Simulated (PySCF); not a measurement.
**C₄H₇BrN₂Si (SMILES C[SiH2]n1cncc1Br): density, localisation and related maps**

Input file:

```
{"job": {"kind": "uv", "xc": "PBE0", "basis": "def2-SVPD", "nstates": 8, "ntriplets": 3}, "charge": 0, "multiplicity": 1}
C     -2.282484    -0.290006    -0.448368
Si    -1.087378     0.238684     0.920890
N      0.552676     0.259704     0.257233
C      1.354677     1.329231     0.002200
N      2.509994     1.001698    -0.494124
C      2.507761    -0.354650    -0.585667
C      1.310192    -0.814958    -0.126655
Br     0.658905    -2.561407     0.022118
H     -2.117092    -1.319287    -0.756748
H     -3.309546    -0.212436    -0.105484
H     -2.178834     0.340153    -1.329163
H     -1.255833     1.632750     1.326872
H     -1.055554    -0.674347     2.061623
H      1.041851     2.333960     0.198661
H      3.346252    -0.901101    -0.965301
```

Launched as:

```sh
OMP_NUM_THREADS=1 python probes_run.py task.json out
```

Geometry: GFN2-xTB.

All numbers below come from PBE0/def2-SVPD, SCF density, gas phase (PySCF 2.14.0).

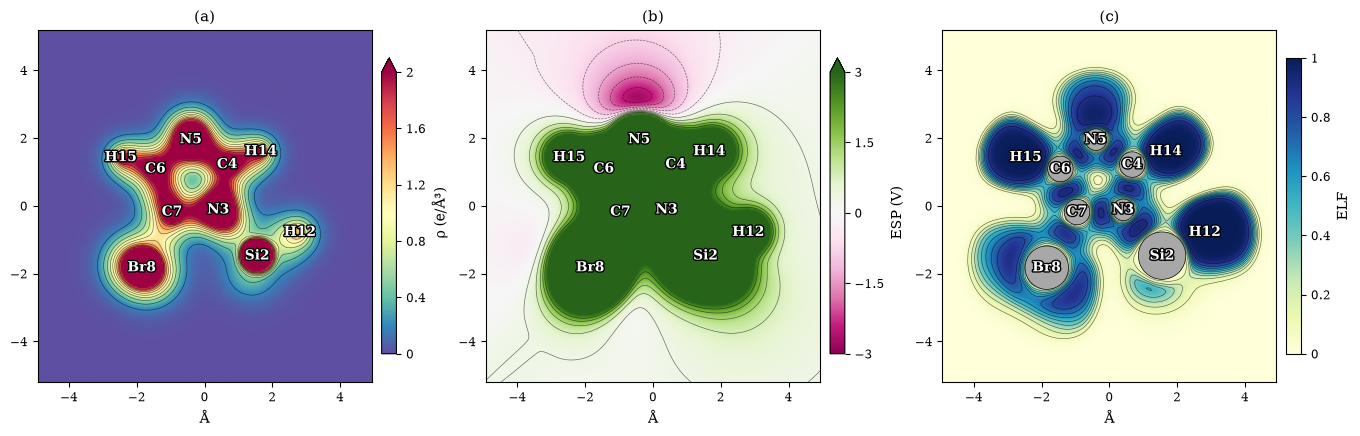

Figure 1. (a) electron density; (b) molecular electrostatic potential; (c) ELF on the plane of atoms C6, C7 and Br8. Grey discs cover the atomic cores in the ELF map.

> What does the map show?

Atoms in the plane: Si, N, C, Br and H. C–N (1.30 Å): ρ at the midpoint is about 2.7 e/Å³; the ELF peaks at about 0.90 between the atoms; a covalent bond. C–C (1.36 Å): ρ is about 2.2 e/Å³ halfway; the ELF peaks at about 0.95 between the atoms, as expected for a covalent bond. Si–N (1.77 Å): ρ at the midpoint is about 1 e/Å³; the ELF peaks at about 0.95 between the atoms: a polar covalent bond. C–Br (1.87 Å): ρ at the midpoint is about 1.2 e/Å³; the ELF peaks at about 0.90 between the atoms: a covalent bond. C–H (1.07 Å): ρ is about 2.1 e/Å³ halfway; the ELF climbs to about 1 towards the hydrogen, as it does in any bond to H; a covalent bond by its length. The ELF also peaks beside Br8 and N5, away from the bonds: lone-pair regions. In this plane, outside the dense part of the molecule, the potential is most negative (−2.7 V) near N5.

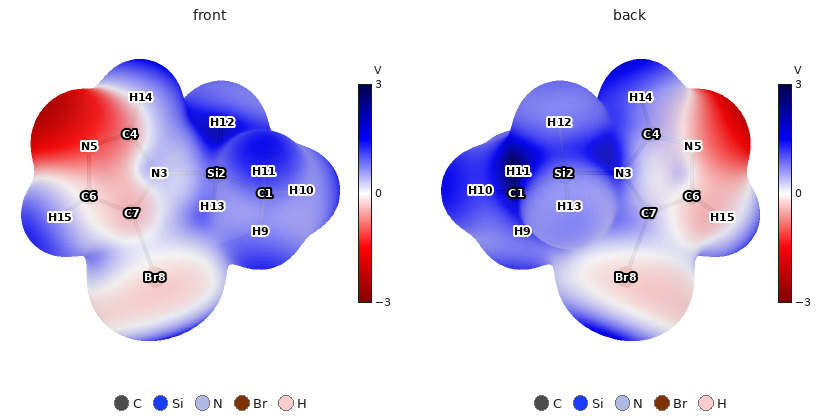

Figure 2. The electrostatic potential painted on the density surface at 0.004 e/bohr³, seen from the front and from behind; red is negative and blue positive.

> Describe the electrostatic potential map.

The most negative region (about −2.3 V) lies over N5, the most positive (about +2.6 V) over Si2. Br8 shows a σ-hole: about +1.7 V at the tip opposite its bond, against about +0.1 V on its flanks. N5 is a likely acceptor of a hydrogen bond.

The TDDFT PBE0/def2-SVPD run behind this (15 atoms in its input) took 84 s of wall time on one thread of Arm Neoverse V1, with a peak memory of 0.99 GiB. The host was shared with other jobs, which can slow a run.
